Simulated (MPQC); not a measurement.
# ROHF/STO-3G run of SbHCl (SMILES [Cl][SbH])

Aim: the vertical ionisation energy of SbHCl at ROHF/STO-3G, from 2 runs. 

The results are computed with MPQC 2.3.1.

6 further runs of the same task are left out: 6 set aside as unsound or not needed.

### Step 1. The structure to begin with

The species is SbHCl (3 atoms), meant as a doublet with charge 0. As SMILES, `[Cl][SbH]`. Geometry: relaxed at PBE0-D4/def2-TZVP.

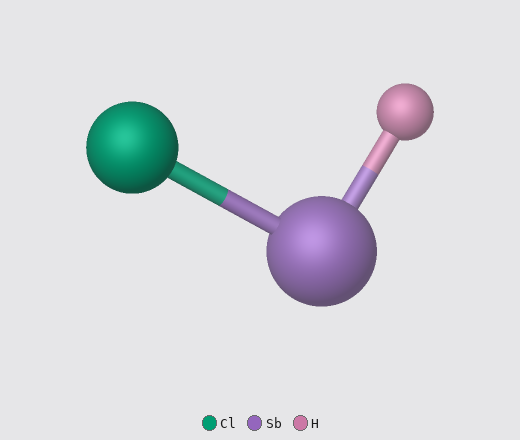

The structure, seen from a chosen angle (chlorine teal, antimony purple, hydrogen pink).

### Step 2. A single-point energy at ROHF/STO-3G

mol.in

```
% emacs should use -*- KeyVal -*- mode
molecule<Molecule>: (
   symmetry = c1
   unit = angstrom
   { atoms geometry } = {
      Cl [ 1.433600       0.355900       0.815000 ]
      Sb [ -0.627500       0.630800      -0.272300 ]
      H  [ -0.817000      -1.051500      -0.556000 ]
   }
)
basis<GaussianBasisSet>: (
   name = "STO-3G"
   molecule = $:molecule
   basisdir = "."
   puream = yes
)
mpqc: (
   checkpoint = no
   savestate = no
   restart = no
   do_energy = yes
   do_gradient = no
   optimize = no
   mole<HSOSHF>: (
      molecule = $:molecule
      basis = $:basis
      total_charge = 0
      multiplicity = 2
      memory = 1000000000
      print_evals = yes
      maxiter = 100
   )
)
```

The basis set STO-3G is read from a file made from the Basis Set Exchange's data (not shown).

Launch:

```
$ mpqc -o mol.out mol.in
```

The log of the run:

```text
MPQC: Massively Parallel Quantum Chemistry
                                   Version 2.3.1

  Using IntegralV3 by default for molecular integrals evaluation

  HSOSSCF::init: total charge = 0

  docc = [ 34 ]
  socc = [ 1 ]

  Molecular formula HClSb

  MPQC options:
    matrixkit     = <ReplSCMatrixKit>
    restart       = no
    checkpoint    = no
    savestate     = no
    do_energy     = yes
    do_gradient   = no
    optimize      = no
    write_pdb     = no
    print_mole    = yes
    print_timings = yes

  SCF::compute: energy accuracy = 1.0000000e-06

  nuclear repulsion energy =  214.2597150502

  Starting from core Hamiltonian guess

  Using symmetric orthogonalization.
  n(basis):            37
  Maximum orthogonalization residual = 1.78602
  Minimum orthogonalization residual = 0.326717
  Beginning iterations.  Basis is STO-3G.
  iter     1 energy = -6704.7645172064 delta = 5.51479e-01
  iter     2 energy = -6706.5134790702 delta = 8.33610e-02
  iter     3 energy = -6706.5501603334 delta = 1.55108e-02
  iter     4 energy = -6706.5551510988 delta = 6.50653e-03
  iter     5 energy = -6706.5556413598 delta = 1.95619e-03
  iter     6 energy = -6706.5557308200 delta = 9.16885e-04
  iter     7 energy = -6706.5557860244 delta = 2.83744e-04
  iter     8 energy = -6706.5557872518 delta = 9.22715e-05
  iter     9 energy = -6706.5557872132 delta = 2.62512e-05
  iter    10 energy = -6706.5557871797 delta = 8.43709e-06
  iter    11 energy = -6706.5557871702 delta = 2.72395e-06

  A
        1 -1073.86452    2.00000
        2 -161.27061    2.00000
        3 -152.91617    2.00000
        4 -152.91594    2.00000
        5 -152.91569    2.00000
        6 -103.61683    2.00000
        7  -31.60231    2.00000
        8  -28.56663    2.00000
        9  -28.56507    2.00000
       10  -28.56436    2.00000
       11  -19.90826    2.00000
       12  -19.90804    2.00000
       13  -19.90727    2.00000
       14  -19.90603    2.00000
       15  -19.90582    2.00000
       16  -10.31147    2.00000
       17   -7.75496    2.00000
       18   -7.75003    2.00000
       19   -7.74987    2.00000
       20   -5.43110    2.00000
       21   -4.13278    2.00000
       22   -4.12593    2.00000
       23   -4.12295    2.00000
       24   -1.28624    2.00000
       25   -1.28087    2.00000
       26   -1.28059    2.00000
       27   -1.27376    2.00000
       28   -1.27266    2.00000
       29   -0.97613    2.00000
       30   -0.59180    2.00000
       31   -0.42899    2.00000
       32   -0.38791    2.00000
       33   -0.38227    2.00000
       34   -0.29438    2.00000
       35   -0.07004    1.00000
       36    0.22537    0.00000
       37    0.38377    0.00000

  HOMO is    35   A =  -0.070040
  LUMO is    36   A =   0.225371

  total scf energy = -6706.5557871702
Value of the MolecularEnergy: -6706.5557871702

  Function Parameters:
    value_accuracy    = 9.457893e-07 (1.000000e-06) (computed)
    gradient_accuracy = 0.000000e+00 (1.000000e-06)
    hessian_accuracy  = 0.000000e+00 (1.000000e-04)

  Molecule:
    Molecular formula: HClSb
    molecule<Molecule>: (
      symmetry = c1
      unit = "angstrom"
      {  n atoms                        geometry                     }={
         1    Cl [    1.4336000000     0.3559000000     0.8150000000]
         2    Sb [   -0.6275000000     0.6308000000    -0.2723000000]
         3     H [   -0.8170000000    -1.0515000000    -0.5560000000]
      }
    )
    Atomic Masses:
       34.96885  121.75000    1.00783

  Electronic basis:
    GaussianBasisSet:
      nbasis = 37
      nshell = 17
      nprim  = 51
      name = "STO-3G"
  SCF Parameters:
    maxiter = 100
    density_reset_frequency = 10
    level_shift = 0.250000

  HSOSSCF Parameters:
    charge = 0
    ndocc = 34
    nsocc = 1
    docc = [ 34 ]
    socc = [ 1 ]

                        CPU Wall
mpqc:                  0.30 0.30
  calc:                0.30 0.30
    vector:            0.30 0.30
      density:         0.00 0.00
      evals:           0.00 0.00
      extrap:          0.00 0.00
      fock:            0.28 0.28
  input:               0.00 0.00
```

Run time: 0.38 s. Hardware: 1 thread of Arm Neoverse V2, shared host.

### Step 3. The singlet cation: energy and gradient at HF/STO-3G

job.in

```
molecule<Molecule>: (
    symmetry = c1
    unit = bohr
    { atoms geometry } = {
        Cl [ 2.70911137 0.67255353 1.54012679 ]
        Sb [ -1.18580314 1.19203924 -0.51457242 ]
        H  [ -1.54390624 -1.98704702 -1.05068773 ]
    }
)
basis<GaussianBasisSet>: (
    name = "STO-3G"
    molecule = $:molecule
    basisdir = "."
    puream = yes
)
mpqc: (
    checkpoint = no
    savestate = no
    restart = no
    do_energy = yes
    do_gradient = yes
    optimize = no
    mole<CLHF>: (
        molecule = $:molecule
        basis = $:basis
        total_charge = 1
        memory = 1000000000
        print_evals = yes
        maxiter = 100
    )
)
```

The basis set STO-3G is read from a file made from the Basis Set Exchange's data (not shown).

Launch:

```
$ mpqc job.in > job.out
```

The log of the run, cut to the lines that bear on the results:

```text
MPQC: Massively Parallel Quantum Chemistry
[...]
  CLSCF::init: total charge = 1
[...]
  nbasis = 37
[...]
  iter     1 energy = -6702.9183602894 delta = 5.48335e-01
[...]
  LUMO is    35   A =  -0.233614
  total scf energy = -6706.3113170291
[...]
Value of the MolecularEnergy: -6706.3113170291
  Gradient of the MolecularEnergy:
      1    0.0180348113
      2   -0.0016042420
      3    0.0096001766
      4   -0.0151958494
      5    0.0180935291
      6   -0.0062875649
      7   -0.0028389619
      8   -0.0164892871
      9   -0.0033126117
  Function Parameters:
    value_accuracy    = 6.524222e-09 (1.000000e-08) (computed)
[...]
      symmetry = c1
[...]
```

Wall time 0.6 s (1 thread of Arm Neoverse V2, shared host).

### Step 4. What came out

Level: ROHF/STO-3G.

| quantity | value |
| --- | --- |
| doublet SbHCl: total energy | -6706.55579 Eh |
| singlet cation: total energy | -6706.31132 Eh |
| singlet cation: HOMO energy | -15.45 eV |
| singlet cation: LUMO energy | -6.36 eV |
| singlet cation: HOMO–LUMO gap | 9.09 eV |
| singlet cation: largest force on an atom | 1.257 eV/Å |
| vertical ionisation energy (to the singlet cation) | 6.652 eV |

What this shows: Removing an electron at fixed nuclei costs 6.65 eV (642 kJ/mol). Only the singlet of the ionised species was computed; a triplet could lie lower. In a minimal basis such a difference can be off by several eV, whatever the method. Relativity is left out (doublet SbHCl) although the molecule holds a heavy atom. Relativity is left out (singlet cation) although the molecule holds a heavy atom.
